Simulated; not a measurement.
Molecular dynamics of BH$_{3}$O (part 1 of 4)

The run: molecular dynamics of BH$_{3}$O. Method and program: RKS B3LYP/def2-TZVP.

It belongs to a series of runs on one base structure; here: dynamics from the highest image of the converged band.

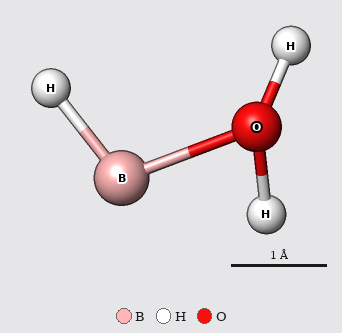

The structure as given in the input (ball-and-stick view, seen on its broad side).

## The input
```yaml
crystal:
  periodic: [false, false, false]
  atoms:
    - { symbol: B, position_ang: [-0.243886, 0.135541, 0.219379] }
    - { symbol: H, position_ang: [0.835595, -0.314475, 1.279378] }
    - { symbol: O, position_ang: [1.307414, -0.069267, 0.358215] }
    - { symbol: H, position_ang: [1.815756, -0.716599, -0.184032] }
    - { symbol: H, position_ang: [-0.527979, 0.0129, -0.94614] }
basis:
  gaussian: { orbitals: def2-TZVP }
hamiltonian:
  xc: b3lyp
md:
  timestep: 0.5
  n_steps: 200
  ensemble: nve
  temperature: 100.0
  initial_velocities: maxwell_boltzmann
  seed: 10652
```

Run as:
```bash
dft run input.yaml --threads 2 --pin off --max-ram 3072MiB --backend cpu --events-out ev --progress --plain --runs-dir out
```

## The program's output
```
Engine: dft, aarch64-unknown-linux-gnu
Functional definition: B3LYP
  parameter a0 = 0.2
  parameter ax = 0.72
  parameter ac = 0.81
  exchange = (1 - a0 - ax)*slater_x + ax*b88_x + a0*exact_x
  correlation = (1 - ac)*vwn_rpa_c + ac*lyp_c
452 factors; their error is unknown
mean field evaluation 1: about -2765.8423 eV, gradient 4.5e1 eV
mean field evaluation 2: about -2760.9438 eV, gradient 7.1e1 eV
mean field evaluation 4: about -2769.3276 eV, gradient 2.7e0 eV
mean field evaluation 8: about -2769.3489 eV, gradient 2.4e-2 eV
mean field -2769.34888829 eV, -101.7716945126 hartree, gradient 3.2e-5 eV, S^2 0.000000; 0 other end points of the search recorded, 0 dependent functions left out
the calculation of the forces begins
reference -2769.34908981 eV, -101.7717019183 hartree; 8, 8 occupied and 72, 72 virtual orbitals, 452 factors
md step     0: t =     0.00 fs  T =   100.0 K  F+E_penalty+E_count = -2769.34888829 eV  E_kin = 0.038778 eV  conserved = -2769.31011029 eV  (26 SCF iters)
these checks for a lower state are left out or cut short: starts, cluster_reference, orbital_swaps, neighbouring_geometries, increment
452 factors; their error is unknown
mean field evaluation 16: about -2769.3498 eV, gradient 4.7e-1 eV
mean field -2769.34816354 eV, -101.7716678787 hartree, gradient 2.6e-5 eV, S^2 0.000000; 0 other end points of the search recorded, 0 dependent functions left out
the calculation of the forces begins
reference -2769.34836525 eV, -101.7716752910 hartree; 8, 8 occupied and 72, 72 virtual orbitals, 452 factors
md step     1: t =     0.50 fs  T =    98.2 K  F+E_penalty+E_count = -2769.34816354 eV  E_kin = 0.038063 eV  conserved = -2769.31010085 eV  (32 SCF iters)
[... from here on the SCF iterations and repeated set-up lines of each step are left out, up to the last step ...]
md step     2: t =     1.00 fs  T =    93.5 K  F+E_penalty+E_count = -2769.34631969 eV  E_kin = 0.036243 eV  conserved = -2769.31007710 eV  (32 SCF iters)
md step     3: t =     1.50 fs  T =    86.9 K  F+E_penalty+E_count = -2769.34373378 eV  E_kin = 0.033687 eV  conserved = -2769.31004710 eV  (32 SCF iters)
md step     4: t =     2.00 fs  T =    79.6 K  F+E_penalty+E_count = -2769.34088120 eV  E_kin = 0.030861 eV  conserved = -2769.31001989 eV  (32 SCF iters)
md step     5: t =     2.50 fs  T =    72.7 K  F+E_penalty+E_count = -2769.33819303 eV  E_kin = 0.028190 eV  conserved = -2769.31000271 eV  (32 SCF iters)
md step     6: t =     3.00 fs  T =    66.9 K  F+E_penalty+E_count = -2769.33594085 eV  E_kin = 0.025942 eV  conserved = -2769.30999924 eV  (32 SCF iters)
md step     7: t =     3.50 fs  T =    62.3 K  F+E_penalty+E_count = -2769.33417880 eV  E_kin = 0.024170 eV  conserved = -2769.31000871 eV  (32 SCF iters)
md step     8: t =     4.00 fs  T =    58.6 K  F+E_penalty+E_count = -2769.33275728 eV  E_kin = 0.022731 eV  conserved = -2769.31002592 eV  (31 SCF iters)
md step     9: t =     4.50 fs  T =    55.1 K  F+E_penalty+E_count = -2769.33140671 eV  E_kin = 0.021364 eV  conserved = -2769.31004248 eV  (32 SCF iters)
md step    10: t =     5.00 fs  T =    51.1 K  F+E_penalty+E_count = -2769.32987145 eV  E_kin = 0.019822 eV  conserved = -2769.31004919 eV  (32 SCF iters)
md step    11: t =     5.50 fs  T =    46.5 K  F+E_penalty+E_count = -2769.32805296 eV  E_kin = 0.018013 eV  conserved = -2769.31003975 eV  (32 SCF iters)
md step    12: t =     6.00 fs  T =    41.5 K  F+E_penalty+E_count = -2769.32610575 eV  E_kin = 0.016092 eV  conserved = -2769.31001422 eV  (32 SCF iters)
md step    13: t =     6.50 fs  T =    37.3 K  F+E_penalty+E_count = -2769.32443309 eV  E_kin = 0.014453 eV  conserved = -2769.30998030 eV  (32 SCF iters)
md step    14: t =     7.00 fs  T =    35.1 K  F+E_penalty+E_count = -2769.32356471 eV  E_kin = 0.013614 eV  conserved = -2769.30995082 eV  (31 SCF iters)
md step    15: t =     7.50 fs  T =    36.2 K  F+E_penalty+E_count = -2769.32395866 eV  E_kin = 0.014021 eV  conserved = -2769.30993753 eV  (32 SCF iters)
md step    16: t =     8.00 fs  T =    40.9 K  F+E_penalty+E_count = -2769.32582216 eV  E_kin = 0.015878 eV  conserved = -2769.30994454 eV  (46 SCF iters)
md step    17: t =     8.50 fs  T =    49.2 K  F+E_penalty+E_count = -2769.32904940 eV  E_kin = 0.019084 eV  conserved = -2769.30996571 eV  (32 SCF iters)
md step    18: t =     9.00 fs  T =    60.2 K  F+E_penalty+E_count = -2769.33331569 eV  E_kin = 0.023328 eV  conserved = -2769.30998782 eV  (33 SCF iters)
md step    19: t =     9.50 fs  T =    72.9 K  F+E_penalty+E_count = -2769.33828093 eV  E_kin = 0.028284 eV  conserved = -2769.30999691 eV  (33 SCF iters)
md step    20: t =    10.00 fs  T =    87.2 K  F+E_penalty+E_count = -2769.34380406 eV  E_kin = 0.033819 eV  conserved = -2769.30998458 eV  (32 SCF iters)
md step    21: t =    10.50 fs  T =   103.5 K  F+E_penalty+E_count = -2769.35007720 eV  E_kin = 0.040128 eV  conserved = -2769.30994963 eV  (32 SCF iters)
md step    22: t =    11.00 fs  T =   123.1 K  F+E_penalty+E_count = -2769.35764748 eV  E_kin = 0.047751 eV  conserved = -2769.30989632 eV  (32 SCF iters)
md step    23: t =    11.50 fs  T =   148.3 K  F+E_penalty+E_count = -2769.36735255 eV  E_kin = 0.057522 eV  conserved = -2769.30983040 eV  (32 SCF iters)
md step    24: t =    12.00 fs  T =   181.7 K  F+E_penalty+E_count = -2769.38023106 eV  E_kin = 0.070476 eV  conserved = -2769.30975491 eV  (32 SCF iters)
md step    25: t =    12.50 fs  T =   226.4 K  F+E_penalty+E_count = -2769.39747408 eV  E_kin = 0.087807 eV  conserved = -2769.30966698 eV  (32 SCF iters)
md step    26: t =    13.00 fs  T =   286.0 K  F+E_penalty+E_count = -2769.42047082 eV  E_kin = 0.110915 eV  conserved = -2769.30955593 eV  (32 SCF iters)
md step    27: t =    13.50 fs  T =   365.1 K  F+E_penalty+E_count = -2769.45098182 eV  E_kin = 0.141579 eV  conserved = -2769.30940238 eV  (32 SCF iters)
md step    28: t =    14.00 fs  T =   470.0 K  F+E_penalty+E_count = -2769.49145110 eV  E_kin = 0.182271 eV  conserved = -2769.30918031 eV  (31 SCF iters)
md step    29: t =    14.50 fs  T =   610.1 K  F+E_penalty+E_count = -2769.54543229 eV  E_kin = 0.236570 eV  conserved = -2769.30886211 eV  (32 SCF iters)
md step    30: t =    15.00 fs  T =   798.4 K  F+E_penalty+E_count = -2769.61805014 eV  E_kin = 0.309621 eV  conserved = -2769.30842946 eV  (30 SCF iters)
md step    31: t =    15.50 fs  T =  1053.3 K  F+E_penalty+E_count = -2769.71633728 eV  E_kin = 0.408446 eV  conserved = -2769.30789096 eV  (31 SCF iters)
md step    32: t =    16.00 fs  T =  1397.4 K  F+E_penalty+E_count = -2769.84919073 eV  E_kin = 0.541886 eV  conserved = -2769.30730455 eV  (30 SCF iters)
md step    33: t =    16.50 fs  T =  1856.3 K  F+E_penalty+E_count = -2770.02662885 eV  E_kin = 0.719834 eV  conserved = -2769.30679495 eV  (32 SCF iters)
md step    34: t =    17.00 fs  T =  2453.8 K  F+E_penalty+E_count = -2770.25808693 eV  E_kin = 0.951536 eV  conserved = -2769.30655044 eV  (31 SCF iters)
md step    35: t =    17.50 fs  T =  3205.5 K  F+E_penalty+E_count = -2770.54978326 eV  E_kin = 1.243011 eV  conserved = -2769.30677274 eV  (31 SCF iters)
md step    36: t =    18.00 fs  T =  4111.1 K  F+E_penalty+E_count = -2770.90178803 eV  E_kin = 1.594200 eV  conserved = -2769.30758835 eV  (30 SCF iters)
md step    37: t =    18.50 fs  T =  5149.8 K  F+E_penalty+E_count = -2771.30596579 eV  E_kin = 1.996989 eV  conserved = -2769.30897663 eV  (30 SCF iters)
md step    38: t =    19.00 fs  T =  6279.2 K  F+E_penalty+E_count = -2771.74575580 eV  E_kin = 2.434935 eV  conserved = -2769.31082100 eV  (29 SCF iters)
md step    39: t =    19.50 fs  T =  7438.2 K  F+E_penalty+E_count = -2772.19739793 eV  E_kin = 2.884367 eV  conserved = -2769.31303137 eV  (28 SCF iters)
md step    40: t =    20.00 fs  T =  8550.9 K  F+E_penalty+E_count = -2772.63139305 eV  E_kin = 3.315867 eV  conserved = -2769.31552562 eV  (28 SCF iters)
md step    41: t =    20.50 fs  T =  9532.5 K  F+E_penalty+E_count = -2773.01450782 eV  E_kin = 3.696511 eV  conserved = -2769.31799717 eV  (27 SCF iters)
md step    42: t =    21.00 fs  T = 10301.4 K  F+E_penalty+E_count = -2773.31453356 eV  E_kin = 3.994665 eV  conserved = -2769.31986820 eV  (27 SCF iters)
md step    43: t =    21.50 fs  T = 10797.7 K  F+E_penalty+E_count = -2773.50778427 eV  E_kin = 4.187145 eV  conserved = -2769.32063926 eV  (28 SCF iters)
md step    44: t =    22.00 fs  T = 10998.2 K  F+E_penalty+E_count = -2773.58510551 eV  E_kin = 4.264874 eV  conserved = -2769.32023116 eV  (28 SCF iters)
md step    45: t =    22.50 fs  T = 10917.4 K  F+E_penalty+E_count = -2773.55250606 eV  E_kin = 4.233545 eV  conserved = -2769.31896062 eV  (28 SCF iters)
md step    46: t =    23.00 fs  T = 10597.8 K  F+E_penalty+E_count = -2773.42688509 eV  E_kin = 4.109607 eV  conserved = -2769.31727778 eV  (28 SCF iters)
md step    47: t =    23.50 fs  T = 10094.8 K  F+E_penalty+E_count = -2773.23013217 eV  E_kin = 3.914572 eV  conserved = -2769.31556017 eV  (24 SCF iters)
md step    48: t =    24.00 fs  T =  9464.7 K  F+E_penalty+E_count = -2772.98426609 eV  E_kin = 3.670229 eV  conserved = -2769.31403672 eV  (30 SCF iters)
md step    49: t =    24.50 fs  T =  8756.9 K  F+E_penalty+E_count = -2772.70855179 eV  E_kin = 3.395748 eV  conserved = -2769.31280349 eV  (28 SCF iters)
md step    50: t =    25.00 fs  T =  8011.0 K  F+E_penalty+E_count = -2772.41838450 eV  E_kin = 3.106522 eV  conserved = -2769.31186272 eV  (28 SCF iters)
md step    51: t =    25.50 fs  T =  7257.2 K  F+E_penalty+E_count = -2772.12536119 eV  E_kin = 2.814192 eV  conserved = -2769.31116946 eV  (28 SCF iters)
md step    52: t =    26.00 fs  T =  6517.3 K  F+E_penalty+E_count = -2771.83795132 eV  E_kin = 2.527292 eV  conserved = -2769.31065924 eV  (29 SCF iters)
md step    53: t =    26.50 fs  T =  5807.7 K  F+E_penalty+E_count = -2771.56237651 eV  E_kin = 2.252104 eV  conserved = -2769.31027271 eV  (29 SCF iters)
md step    54: t =    27.00 fs  T =  5140.6 K  F+E_penalty+E_count = -2771.30339900 eV  E_kin = 1.993430 eV  conserved = -2769.30996911 eV  (29 SCF iters)
md step    55: t =    27.50 fs  T =  4526.0 K  F+E_penalty+E_count = -2771.06484231 eV  E_kin = 1.755112 eV  conserved = -2769.30973072 eV  (28 SCF iters)
md step    56: t =    28.00 fs  T =  3971.9 K  F+E_penalty+E_count = -2770.84977687 eV  E_kin = 1.540215 eV  conserved = -2769.30956178 eV  (28 SCF iters)
md step    57: t =    28.50 fs  T =  3483.8 K  F+E_penalty+E_count = -2770.66040714 eV  E_kin = 1.350932 eV  conserved = -2769.30947554 eV  (30 SCF iters)
md step    58: t =    29.00 fs  T =  3064.6 K  F+E_penalty+E_count = -2770.49785830 eV  E_kin = 1.188386 eV  conserved = -2769.30947210 eV  (30 SCF iters)
md step    59: t =    29.50 fs  T =  2714.6 K  F+E_penalty+E_count = -2770.36218243 eV  E_kin = 1.052664 eV  conserved = -2769.30951799 eV  (29 SCF iters)
md step    60: t =    30.00 fs  T =  2432.6 K  F+E_penalty+E_count = -2770.25286242 eV  E_kin = 0.943319 eV  conserved = -2769.30954314 eV  (30 SCF iters)
md step    61: t =    30.50 fs  T =  2218.7 K  F+E_penalty+E_count = -2770.16982329 eV  E_kin = 0.860354 eV  conserved = -2769.30946888 eV  (31 SCF iters)
md step    62: t =    31.00 fs  T =  2076.5 K  F+E_penalty+E_count = -2770.11450535 eV  E_kin = 0.805239 eV  conserved = -2769.30926641 eV  (31 SCF iters)
md step    63: t =    31.50 fs  T =  2014.4 K  F+E_penalty+E_count = -2770.09014343 eV  E_kin = 0.781131 eV  conserved = -2769.30901203 eV  (30 SCF iters)
md step    64: t =    32.00 fs  T =  2041.5 K  F+E_penalty+E_count = -2770.10051598 eV  E_kin = 0.791639 eV  conserved = -2769.30887652 eV  (27 SCF iters)
md step    65: t =    32.50 fs  T =  2162.0 K  F+E_penalty+E_count = -2770.14740365 eV  E_kin = 0.838382 eV  conserved = -2769.30902146 eV  (29 SCF iters)
md step    66: t =    33.00 fs  T =  2369.5 K  F+E_penalty+E_count = -2770.22829282 eV  E_kin = 0.918825 eV  conserved = -2769.30946750 eV  (29 SCF iters)
md step    67: t =    33.50 fs  T =  2646.1 K  F+E_penalty+E_count = -2770.33617000 eV  E_kin = 1.026113 eV  conserved = -2769.31005692 eV  (29 SCF iters)
md step    68: t =    34.00 fs  T =  2969.1 K  F+E_penalty+E_count = -2770.46189559 eV  E_kin = 1.151344 eV  conserved = -2769.31055112 eV  (29 SCF iters)
md step    69: t =    34.50 fs  T =  3318.9 K  F+E_penalty+E_count = -2770.59776627 eV  E_kin = 1.286996 eV  conserved = -2769.31076999 eV  (29 SCF iters)
md step    70: t =    35.00 fs  T =  3686.6 K  F+E_penalty+E_count = -2770.74025963 eV  E_kin = 1.429594 eV  conserved = -2769.31066525 eV  (29 SCF iters)
md step    71: t =    35.50 fs  T =  4075.9 K  F+E_penalty+E_count = -2770.89086707 eV  E_kin = 1.580561 eV  conserved = -2769.31030630 eV  (30 SCF iters)
md step    72: t =    36.00 fs  T =  4500.8 K  F+E_penalty+E_count = -2771.05516697 eV  E_kin = 1.745335 eV  conserved = -2769.30983231 eV  (30 SCF iters)
md step    73: t =    36.50 fs  T =  4980.7 K  F+E_penalty+E_count = -2771.24082636 eV  E_kin = 1.931405 eV  conserved = -2769.30942161 eV  (30 SCF iters)
md step    74: t =    37.00 fs  T =  5533.3 K  F+E_penalty+E_count = -2771.45499825 eV  E_kin = 2.145694 eV  conserved = -2769.30930431 eV  (30 SCF iters)
md step    75: t =    37.50 fs  T =  6166.4 K  F+E_penalty+E_count = -2771.70101011 eV  E_kin = 2.391205 eV  conserved = -2769.30980509 eV  (28 SCF iters)
md step    76: t =    38.00 fs  T =  6865.6 K  F+E_penalty+E_count = -2771.97377195 eV  E_kin = 2.662361 eV  conserved = -2769.31141051 eV  (28 SCF iters)
md step    77: t =    38.50 fs  T =  7577.5 K  F+E_penalty+E_count = -2772.25316547 eV  E_kin = 2.938402 eV  conserved = -2769.31476375 eV  (29 SCF iters)
md step    78: t =    39.00 fs  T =  8188.8 K  F+E_penalty+E_count = -2772.49582289 eV  E_kin = 3.175450 eV  conserved = -2769.32037294 eV  (29 SCF iters)
md step    79: t =    39.50 fs  T =  8517.5 K  F+E_penalty+E_count = -2772.63037162 eV  E_kin = 3.302902 eV  conserved = -2769.32746981 eV  (29 SCF iters)
md step    80: t =    40.00 fs  T =  8359.1 K  F+E_penalty+E_count = -2772.57311555 eV  E_kin = 3.241502 eV  conserved = -2769.33161378 eV  (29 SCF iters)
md step    81: t =    40.50 fs  T =  7661.3 K  F+E_penalty+E_count = -2772.29479406 eV  E_kin = 2.970887 eV  conserved = -2769.32390663 eV  (29 SCF iters)
md step    82: t =    41.00 fs  T =  6784.3 K  F+E_penalty+E_count = -2771.93333137 eV  E_kin = 2.630828 eV  conserved = -2769.30250374 eV  (29 SCF iters)
md step    83: t =    41.50 fs  T =  6439.0 K  F+E_penalty+E_count = -2771.78725147 eV  E_kin = 2.496912 eV  conserved = -2769.29033943 eV  (46 SCF iters)
md step    84: t =    42.00 fs  T =  6981.4 K  F+E_penalty+E_count = -2772.01321275 eV  E_kin = 2.707251 eV  conserved = -2769.30596192 eV  (29 SCF iters)
md step    85: t =    42.50 fs  T =  7944.4 K  F+E_penalty+E_count = -2772.40803095 eV  E_kin = 3.080685 eV  conserved = -2769.32734643 eV  (29 SCF iters)
md step    86: t =    43.00 fs  T =  8603.3 K  F+E_penalty+E_count = -2772.67002744 eV  E_kin = 3.336172 eV  conserved = -2769.33385503 eV  (28 SCF iters)
md step    87: t =    43.50 fs  T =  8634.5 K  F+E_penalty+E_count = -2772.67754237 eV  E_kin = 3.348306 eV  conserved = -2769.32923661 eV  (28 SCF iters)
md step    88: t =    44.00 fs  T =  8115.9 K  F+E_penalty+E_count = -2772.46929030 eV  E_kin = 3.147180 eV  conserved = -2769.32211064 eV  (29 SCF iters)
md step    89: t =    44.50 fs  T =  7264.0 K  F+E_penalty+E_count = -2772.13300601 eV  E_kin = 2.816846 eV  conserved = -2769.31615967 eV  (29 SCF iters)
md step    90: t =    45.00 fs  T =  6284.4 K  F+E_penalty+E_count = -2771.74869122 eV  E_kin = 2.436983 eV  conserved = -2769.31170854 eV  (30 SCF iters)
md step    91: t =    45.50 fs  T =  5339.5 K  F+E_penalty+E_count = -2771.37892668 eV  E_kin = 2.070555 eV  conserved = -2769.30837160 eV  (30 SCF iters)
md step    92: t =    46.00 fs  T =  4551.8 K  F+E_penalty+E_count = -2771.07134426 eV  E_kin = 1.765105 eV  conserved = -2769.30623907 eV  (30 SCF iters)
md step    93: t =    46.50 fs  T =  3997.9 K  F+E_penalty+E_count = -2770.85606619 eV  E_kin = 1.550323 eV  conserved = -2769.30574298 eV  (30 SCF iters)
md step    94: t =    47.00 fs  T =  3694.1 K  F+E_penalty+E_count = -2770.73939867 eV  E_kin = 1.432497 eV  conserved = -2769.30690151 eV  (30 SCF iters)
md step    95: t =    47.50 fs  T =  3596.8 K  F+E_penalty+E_count = -2770.70372858 eV  E_kin = 1.394773 eV  conserved = -2769.30895542 eV  (30 SCF iters)
md step    96: t =    48.00 fs  T =  3629.2 K  F+E_penalty+E_count = -2770.71821565 eV  E_kin = 1.407346 eV  conserved = -2769.31086952 eV  (30 SCF iters)
md step    97: t =    48.50 fs  T =  3717.4 K  F+E_penalty+E_count = -2770.75355462 eV  E_kin = 1.441537 eV  conserved = -2769.31201719 eV  (30 SCF iters)
md step    98: t =    49.00 fs  T =  3814.0 K  F+E_penalty+E_count = -2770.79135024 eV  E_kin = 1.478996 eV  conserved = -2769.31235462 eV  (30 SCF iters)
md step    99: t =    49.50 fs  T =  3902.0 K  F+E_penalty+E_count = -2770.82527215 eV  E_kin = 1.513108 eV  conserved = -2769.31216453 eV  (30 SCF iters)
md step   100: t =    50.00 fs  T =  3985.5 K  F+E_penalty+E_count = -2770.85726307 eV  E_kin = 1.545498 eV  conserved = -2769.31176470 eV  (30 SCF iters)
md step   101: t =    50.50 fs  T =  4078.6 K  F+E_penalty+E_count = -2770.89294934 eV  E_kin = 1.581582 eV  conserved = -2769.31136781 eV  (31 SCF iters)
md step   102: t =    51.00 fs  T =  4196.6 K  F+E_penalty+E_count = -2770.93842590 eV  E_kin = 1.627358 eV  conserved = -2769.31106833 eV  (31 SCF iters)
md step   103: t =    51.50 fs  T =  4352.7 K  F+E_penalty+E_count = -2770.99875445 eV  E_kin = 1.687878 eV  conserved = -2769.31087683 eV  (30 SCF iters)
md step   104: t =    52.00 fs  T =  4556.7 K  F+E_penalty+E_count = -2771.07773567 eV  E_kin = 1.766979 eV  conserved = -2769.31075630 eV  (30 SCF iters)
md step   105: t =    52.50 fs  T =  4816.5 K  F+E_penalty+E_count = -2771.17841151 eV  E_kin = 1.867757 eV  conserved = -2769.31065423 eV  (30 SCF iters)
md step   106: t =    53.00 fs  T =  5140.3 K  F+E_penalty+E_count = -2771.30382224 eV  E_kin = 1.993292 eV  conserved = -2769.31052997 eV  (30 SCF iters)
md step   107: t =    53.50 fs  T =  5537.2 K  F+E_penalty+E_count = -2771.45759335 eV  E_kin = 2.147208 eV  conserved = -2769.31038517 eV  (30 SCF iters)
md step   108: t =    54.00 fs  T =  6017.8 K  F+E_penalty+E_count = -2771.64389190 eV  E_kin = 2.333588 eV  conserved = -2769.31030354 eV  (29 SCF iters)
md step   109: t =    54.50 fs  T =  6590.5 K  F+E_penalty+E_count = -2771.86617040 eV  E_kin = 2.555667 eV  conserved = -2769.31050309 eV  (29 SCF iters)
md step   110: t =    55.00 fs  T =  7253.1 K  F+E_penalty+E_count = -2772.12398458 eV  E_kin = 2.812600 eV  conserved = -2769.31138489 eV  (29 SCF iters)
```

Run time: the B3LYP/def2-TZVP dynamics run behind this (5 atoms in its input) took 1.8 min of wall time on 2 threads of Arm Neoverse V2, with a peak memory of 0.11 GiB. The host was shared, and the program was a development build.
